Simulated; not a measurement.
**Ti6ClO12: geometry relaxation (part 2 of 5)**

Ti6ClO12 (slab, 19 atoms in the cell); DFT PBE+D3(BJ), scalar-relativistic, plane waves, PAW, spin-polarised; cutoff 420 eV, 9×4×1 k-mesh, Gaussian smearing of 0.05 eV, collinear spins. The structure derives from an entry of the Crystallography Open Database. The input holds or restrains some coordinates.

Geometry of the input (Å; fractional positions):
```
2.9543  0.0000  0.0000
0.0000  6.5169  0.0000
0.0000  0.0000  28.0666
O  0.0000  0.0000  0.3029
Ti 0.0000  0.5000  0.3483
Ti 0.5000  0.0000  0.3483
O  0.5000  0.3044  0.3483
O  0.5000  0.6956  0.3483
O  0.0000  0.0000  0.3937
O  0.0000  0.5000  0.4189
Ti 0.0000  0.0000  0.4661
Ti 0.5000  0.5000  0.4626
O  0.5000  0.7979  0.4641
O  0.5000  0.2021  0.4641
O  0.0000  0.5000  0.5100
O  0.0000  0.0000  0.5336
Ti 0.0000  0.5000  0.5750
Ti 0.5000  0.0000  0.5862
O  0.5000  0.3135  0.5863
O  0.5000  0.6865  0.5863
O  0.0000  0.0000  0.6248
Cl 0.5000  0.3135  0.6468
```

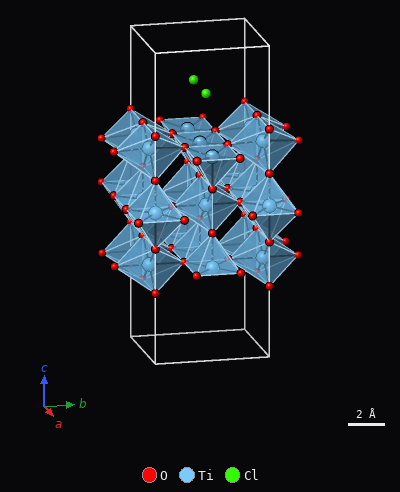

Figure 1. The geometry at step 12 of the log (polyhedral view of the 2 × 1 repeat of the cell, with the vacuum cut short, seen slightly off an axis; polyhedra are completed across the faces of the cell).

## Log, continued
```
SCF iter   1: F=—  HF=-22910.001508 eV  |F-HF|=—  |Δ(HF+E_count)|=         —  Δρ=7.75e-3 (↑7.75e-3 ↓5.44e-3)  dr2=1.44e0  dr2_m=9.21e-2  M=1.000 μB ∫|m|=1.092 μB  β_m=1.00  ethr=9.57e-4  p=0.129 e·Å  D=4.33e-2 V/Å  ΔV_dip=-1.22 eV  dr2_dipole=3.59e-1  V_vac-E_F(+/−)=4.98/6.19 eV  ⟨swp⟩=1.1  Hψ=9699  notcnv=0  defer=183
efield: sawtooth ramp at fractional position 0.9248 (handed on by an earlier solve), width 0.1000; the density the first Hamiltonian is built on has a dipole p = 0.129 e·Å; the dipole correction subtracts the counter field D = 4.33e-2 V/Å, which shifts the + side's vacuum level by -1.22 eV against the − side's; the planar-averaged density in the ramp window peaks in size at 1.2e-6 e/Å³
preconditioner: auto → LDOS  [metal: Δε(μ)=0.024 eV  Ē_g=9.465 eV  σ=0.050 eV  W_gap=0.26  n_scr=80 (ndim 8)  ℏωp=16.2 eV  f_vac=0.596  D(μ)=2.49/eV (n_scr^D=8)]
spin=Collinear: LDOS preconditioning applied to the charge; magnetization (m = ρ↑ − ρ↓) channel mixes plain (no charge-response kernel on spin).
SCF iter   2: F=—  HF=-22909.918373 eV  |F-HF|=—  |Δ(HF+E_count)|=   8.31e-2  Δρ=4.33e-3 (↑4.33e-3 ↓3.71e-3)  dr2=7.29e-1  dr2_m=1.24e-2  M=0.838 μB ∫|m|=0.909 μB  β_m=0.30  ethr=9.53e-4  p=0.045 e·Å  D=1.49e-2 V/Å  ΔV_dip=-0.42 eV  dr2_dipole=6.95e-2  V_vac-E_F(+/−)=5.41/5.82 eV  ⟨swp⟩=2.0  Hψ=3337  notcnv=0  defer=336
density mixer auto → msr1: a metal under ldos (density of states about μ 0.79 of a free-electron gas's, 80 screened modes)
SCF iter   3: F=—  HF=-22909.877912 eV  |F-HF|=—  |Δ(HF+E_count)|=   4.05e-2  Δρ=2.57e-3 (↑2.57e-3 ↓2.50e-3)  dr2=2.23e-1  dr2_m=4.94e-3  M=0.901 μB ∫|m|=0.968 μB  β_m=0.47  ethr=4.83e-4  p=0.056 e·Å  D=1.87e-2 V/Å  ΔV_dip=-0.52 eV  dr2_dipole=1.16e-2  V_vac-E_F(+/−)=5.36/5.88 eV  ⟨swp⟩=2.1  Hψ=3501  notcnv=0  defer=289
SCF iter   4: F=—  HF=-22909.884235 eV  |F-HF|=—  |Δ(HF+E_count)|=   6.32e-3  Δρ=1.93e-3 (↑1.93e-3 ↓1.65e-3)  dr2=6.25e-2  dr2_m=4.64e-3  M=0.983 μB ∫|m|=1.051 μB  β_m=0.40  ethr=1.47e-4  p=0.055 e·Å  D=1.83e-2 V/Å  ΔV_dip=-0.51 eV  dr2_dipole=1.27e-3  V_vac-E_F(+/−)=5.39/5.90 eV  ⟨swp⟩=2.0  Hψ=4245  notcnv=0  defer=329
SCF iter   5: F=—  HF=-22909.880015 eV  |F-HF|=—  |Δ(HF+E_count)|=   4.22e-3  Δρ=1.22e-3 (↑1.22e-3 ↓1.03e-3)  dr2=2.34e-2  dr2_m=3.04e-3  M=0.989 μB ∫|m|=1.059 μB  β_m=0.46  ethr=4.14e-5  p=0.063 e·Å  D=2.10e-2 V/Å  ΔV_dip=-0.59 eV  dr2_dipole=1.40e-3  V_vac-E_F(+/−)=5.35/5.94 eV  ⟨swp⟩=2.0  Hψ=4327  notcnv=0  defer=329
SCF iter   6: F=—  HF=-22909.882156 eV  |F-HF|=—  |Δ(HF+E_count)|=   2.14e-3  Δρ=7.99e-4 (↑7.75e-4 ↓7.99e-4)  dr2=1.54e-2  dr2_m=8.92e-4  M=0.984 μB ∫|m|=1.059 μB  β_m=0.40  ethr=1.55e-5  p=0.057 e·Å  D=1.93e-2 V/Å  ΔV_dip=-0.54 eV  dr2_dipole=1.23e-3  V_vac-E_F(+/−)=5.37/5.91 eV  ⟨swp⟩=2.0  Hψ=3901  notcnv=0  defer=321
SCF iter   7: F=—  HF=-22909.882374 eV  |F-HF|=—  |Δ(HF+E_count)|=   2.17e-4  Δρ=6.35e-4 (↑6.35e-4 ↓5.73e-4)  dr2=1.07e-2  dr2_m=4.48e-4  M=0.987 μB ∫|m|=1.067 μB  β_m=0.31  ethr=1.02e-5  p=0.062 e·Å  D=2.09e-2 V/Å  ΔV_dip=-0.59 eV  dr2_dipole=5.76e-4  V_vac-E_F(+/−)=5.35/5.94 eV  ⟨swp⟩=2.0  Hψ=4095  notcnv=0  defer=319
SCF iter   8: F=—  HF=-22909.881527 eV  |F-HF|=—  |Δ(HF+E_count)|=   8.47e-4  Δρ=3.08e-4 (↑3.08e-4 ↓2.31e-4)  dr2=9.13e-4  dr2_m=2.75e-4  M=0.993 μB ∫|m|=1.075 μB  β_m=0.38  ethr=7.09e-6  p=0.062 e·Å  D=2.08e-2 V/Å  ΔV_dip=-0.59 eV  dr2_dipole=2.52e-4  V_vac-E_F(+/−)=5.34/5.92 eV  ⟨swp⟩=2.0  Hψ=4047  notcnv=0  defer=308
SCF iter   9: F=—  HF=-22909.881670 eV  |F-HF|=—  |Δ(HF+E_count)|=   1.44e-4  Δρ=1.76e-4 (↑1.74e-4 ↓1.76e-4)  dr2=3.72e-4  dr2_m=1.03e-4  M=0.996 μB ∫|m|=1.081 μB  β_m=0.42  ethr=6.05e-7  p=0.064 e·Å  D=2.15e-2 V/Å  ΔV_dip=-0.60 eV  dr2_dipole=4.73e-7  V_vac-E_F(+/−)=5.33/5.94 eV  ⟨swp⟩=2.3  Hψ=4180  notcnv=0  defer=305
SCF iter  10: F=—  HF=-22909.881801 eV  |F-HF|=—  |Δ(HF+E_count)|=   1.31e-4  Δρ=1.21e-4 (↑1.21e-4 ↓1.08e-4)  dr2=1.62e-4  dr2_m=4.37e-5  M=0.998 μB ∫|m|=1.084 μB  β_m=0.45  ethr=2.46e-7  p=0.065 e·Å  D=2.18e-2 V/Å  ΔV_dip=-0.61 eV  dr2_dipole=1.99e-5  V_vac-E_F(+/−)=5.33/5.94 eV  ⟨swp⟩=2.0  Hψ=4457  notcnv=0  defer=304
SCF iter  11: F=—  HF=-22909.881852 eV  |F-HF|=—  |Δ(HF+E_count)|=   5.07e-5  Δρ=9.97e-5 (↑9.97e-5 ↓5.92e-5)  dr2=1.18e-4  dr2_m=1.66e-5  M=0.998 μB ∫|m|=1.085 μB  β_m=0.43  ethr=1.07e-7  p=0.065 e·Å  D=2.17e-2 V/Å  ΔV_dip=-0.61 eV  dr2_dipole=5.16e-6  V_vac-E_F(+/−)=5.32/5.93 eV  ⟨swp⟩=2.5  Hψ=4456  notcnv=0  defer=311
iter 12 did not close the SCF: its close was put off for a magnetic moment that had not settled (scf_convergence_deferred on its scf_iter line)
SCF iter  12: F=-22909.881809 eV  HF=-22909.881849 eV  |F-HF|=3.95e-5  |Δ(HF+E_count)|=   3.10e-6  Δρ=6.32e-5 (↑6.32e-5 ↓3.91e-5)  dr2=5.47e-5  dr2_m=5.48e-6  M=0.998 μB ∫|m|=1.086 μB  β_m=0.47  ethr=6.62e-8  p=0.065 e·Å  D=2.18e-2 V/Å  ΔV_dip=-0.61 eV  dr2_dipole=1.71e-6  V_vac-E_F(+/−)=5.32/5.94 eV  ⟨swp⟩=18.7  Hψ=27957  notcnv=0
iter 13 did not close the SCF: its close was put off for a magnetic moment that had not settled (scf_convergence_deferred on its scf_iter line)
SCF iter  13: F=-22909.881824 eV  HF=-22909.881849 eV  |F-HF|=2.56e-5  |Δ(HF+E_count)|=   6.12e-7  Δρ=4.29e-5 (↑4.29e-5 ↓3.77e-5)  dr2=3.58e-5  dr2_m=2.50e-6  M=0.998 μB ∫|m|=1.086 μB  β_m=0.44  ethr=3.63e-8  p=0.065 e·Å  D=2.16e-2 V/Å  ΔV_dip=-0.61 eV  dr2_dipole=1.51e-6  V_vac-E_F(+/−)=5.33/5.93 eV  ⟨swp⟩=11.8  Hψ=24007  notcnv=0
SCF iter  14: F=-22909.881838 eV  HF=-22909.881850 eV  |F-HF|=1.20e-5  |Δ(HF+E_count)|=   7.43e-7  Δρ=2.39e-5 (↑2.31e-5 ↓2.39e-5)  dr2=1.81e-5  dr2_m=3.86e-7  M=0.998 μB ∫|m|=1.087 μB  ethr=2.37e-8  p=0.065 e·Å  D=2.17e-2 V/Å  ΔV_dip=-0.61 eV  dr2_dipole=6.54e-8  V_vac-E_F(+/−)=5.33/5.94 eV  ⟨swp⟩=10.5  Hψ=23576  notcnv=0
SCF 2 converged in 14 iterations: F = -22909.881838 eV  dr2 = 1.81e-5
[... from here on the iterations of each SCF are left out, up to the last one ...]
relax step   2: F+E_penalty+E_count = -22909.88183799 eV  Δ(F+E_penalty+E_count) = -9.635e-1 eV  max|allowed force component| = 4.159e0 eV/Å  Δτ_max = 0.1949 Å  (14 SCF iters, dr2 threshold 1.00e-4 eV, accepted)
[... from here on the SCF iterations and repeated set-up lines of each step are left out, up to the last step ...]
SCF 3 converged in 13 iterations: F = -22910.572026 eV  dr2 = 3.98e-6
relax step   3: F+E_penalty+E_count = -22910.57202592 eV  Δ(F+E_penalty+E_count) = -6.902e-1 eV  max|allowed force component| = 2.900e0 eV/Å  Δτ_max = 0.1947 Å  (13 SCF iters, dr2 threshold 1.00e-4 eV, accepted)
SCF 4 converged in 15 iterations: F = -22911.149283 eV  dr2 = 9.55e-6
relax step   4: F+E_penalty+E_count = -22911.14928301 eV  Δ(F+E_penalty+E_count) = -5.773e-1 eV  max|allowed force component| = 1.199e0 eV/Å  Δτ_max = 0.1950 Å  (15 SCF iters, dr2 threshold 1.00e-4 eV, accepted)
SCF 5 converged in 14 iterations: F = -22911.551652 eV  dr2 = 1.77e-5
relax step   5: F+E_penalty+E_count = -22911.55165213 eV  Δ(F+E_penalty+E_count) = -4.024e-1 eV  max|allowed force component| = 7.924e-1 eV/Å  Δτ_max = 0.1984 Å  (14 SCF iters, dr2 threshold 1.00e-4 eV, accepted)
SCF 6 converged in 16 iterations: F = -22911.702032 eV  dr2 = 3.53e-6
relax step   6: F+E_penalty+E_count = -22911.70203193 eV  Δ(F+E_penalty+E_count) = -1.504e-1 eV  max|allowed force component| = 7.996e-1 eV/Å  Δτ_max = 0.1983 Å  (16 SCF iters, dr2 threshold 1.00e-4 eV, accepted)
SCF 7 converged in 11 iterations: F = -22911.813681 eV  dr2 = 2.66e-6
relax step   7: F+E_penalty+E_count = -22911.81368132 eV  Δ(F+E_penalty+E_count) = -1.116e-1 eV  max|allowed force component| = 3.118e-1 eV/Å  Δτ_max = 0.1956 Å  (11 SCF iters, dr2 threshold 1.00e-4 eV, accepted)
SCF 8 converged in 14 iterations: F = -22911.865432 eV  dr2 = 1.14e-6
relax step   8: F+E_penalty+E_count = -22911.86543180 eV  Δ(F+E_penalty+E_count) = -5.175e-2 eV  max|allowed force component| = 2.006e-1 eV/Å  Δτ_max = 0.2000 Å  (14 SCF iters, dr2 threshold 1.48e-5 eV, accepted)
SCF 9 converged in 16 iterations: F = -22911.892683 eV  dr2 = 6.13e-8
relax step   9: F+E_penalty+E_count = -22911.89268310 eV  Δ(F+E_penalty+E_count) = -2.725e-2 eV  max|allowed force component| = 1.275e-1 eV/Å  Δτ_max = 0.2000 Å  (16 SCF iters, dr2 threshold 6.12e-6 eV, accepted)
SCF 10 converged in 14 iterations: F = -22911.900151 eV  dr2 = 4.31e-7
relax step  10: F+E_penalty+E_count = -22911.90015127 eV  Δ(F+E_penalty+E_count) = -7.468e-3 eV  max|allowed force component| = 5.967e-2 eV/Å  Δτ_max = 0.1296 Å  (14 SCF iters, dr2 threshold 6.57e-6 eV, accepted)
SCF 11 converged in 20 iterations: F = -22911.902148 eV  dr2 = 7.12e-9
relax step  11: F+E_penalty+E_count = -22911.90214757 eV  Δ(F+E_penalty+E_count) = -1.996e-3 eV  max|allowed force component| = 4.952e-2 eV/Å  Δτ_max = 0.0721 Å  (20 SCF iters, accepted)
SCF 12 converged in 15 iterations: F = -22911.902352 eV  dr2 = 2.31e-9
relax step  12: F+E_penalty+E_count = -22911.90235158 eV  Δ(F+E_penalty+E_count) = -2.040e-4 eV  max|allowed force component| = 2.537e-2 eV/Å  Δτ_max = 0.0313 Å  (15 SCF iters, accepted)
SCF 13 converged in 11 iterations: F = -22911.902401 eV  dr2 = 4.32e-9
relax step  13: F+E_penalty+E_count = -22911.90240084 eV  Δ(F+E_penalty+E_count) = -4.926e-5 eV  max|allowed force component| = 1.232e-2 eV/Å  Δτ_max = 0.0065 Å  (11 SCF iters, accepted)
SCF 14 converged in 10 iterations: F = -22911.902418 eV  dr2 = 6.13e-10
relax step  14: F+E_penalty+E_count = -22911.90241806 eV  Δ(F+E_penalty+E_count) = -1.722e-5 eV  max|allowed force component| = 1.231e-2 eV/Å  Δτ_max = 0.0016 Å  (10 SCF iters, accepted)
SCF 15 converged in 13 iterations: F = -22911.902462 eV  dr2 = 4.76e-10
relax step  15: F+E_penalty+E_count = -22911.90246222 eV  Δ(F+E_penalty+E_count) = -4.416e-5 eV  max|allowed force component| = 1.640e-2 eV/Å  Δτ_max = 0.0050 Å  (13 SCF iters, accepted)
SCF 16 converged in 17 iterations: F = -22911.902738 eV  dr2 = 2.09e-9
relax step  16: F+E_penalty+E_count = -22911.90273798 eV  Δ(F+E_penalty+E_count) = -2.758e-4 eV  max|allowed force component| = 5.756e-2 eV/Å  Δτ_max = 0.0331 Å  (17 SCF iters, accepted)
SCF 17 converged in 15 iterations: F = -22911.891216 eV  dr2 = 1.65e-7
relax step  17: F+E_penalty+E_count = -22911.89121635 eV  Δ(F+E_penalty+E_count) = +1.152e-2 eV  max|allowed force component| = 2.793e-1 eV/Å  Δτ_max = 0.1953 Å  (15 SCF iters, dr2 threshold 3.31e-6 eV, rejected (line search))
SCF 18 converged in 20 iterations: F = -22911.902985 eV  dr2 = 3.81e-9
relax step  18: F+E_penalty+E_count = -22911.90298486 eV  Δ(F+E_penalty+E_count) = -2.469e-4 eV  max|allowed force component| = 5.259e-2 eV/Å  Δτ_max = 0.0066 Å  (20 SCF iters, accepted)
SCF 19 converged in 19 iterations: F = -22911.900592 eV  dr2 = 2.08e-8
relax step  19: F+E_penalty+E_count = -22911.90059158 eV  Δ(F+E_penalty+E_count) = +2.393e-3 eV  max|allowed force component| = 1.043e-1 eV/Å  Δτ_max = 0.0954 Å  (19 SCF iters, dr2 threshold 2.31e-6 eV, rejected (line search))
SCF 20 converged in 18 iterations: F = -22911.906367 eV  dr2 = 1.53e-8
relax step  20: F+E_penalty+E_count = -22911.90636662 eV  Δ(F+E_penalty+E_count) = -3.382e-3 eV  max|allowed force component| = 5.785e-2 eV/Å  Δτ_max = 0.0477 Å  (18 SCF iters, accepted)
SCF 21 converged in 15 iterations: F = -22911.904606 eV  dr2 = 6.26e-8
relax step  21: F+E_penalty+E_count = -22911.90460637 eV  Δ(F+E_penalty+E_count) = +1.760e-3 eV  max|allowed force component| = 1.902e-1 eV/Å  Δτ_max = 0.0488 Å  (15 SCF iters, dr2 threshold 2.79e-6 eV, rejected (line search))
SCF 22 converged in 18 iterations: F = -22911.907712 eV  dr2 = 1.42e-8
relax step  22: F+E_penalty+E_count = -22911.90771193 eV  Δ(F+E_penalty+E_count) = -1.345e-3 eV  max|allowed force component| = 3.333e-2 eV/Å  Δτ_max = 0.0244 Å  (18 SCF iters, accepted)
```

A run of the PBE+D3(BJ) relaxation behind this (19 atoms in its input) needed 18 min of wall time on 4 threads of Intel Xeon 6975P-C (Granite Rapids), with a peak memory of 2.3 GiB. Command: `dft run input.yaml --threads 4 --pin off --max-ram 10240MiB --backend cpu --events-out ev --progress --plain --runs-dir out`. The host was shared with other jobs. The program was a development build.
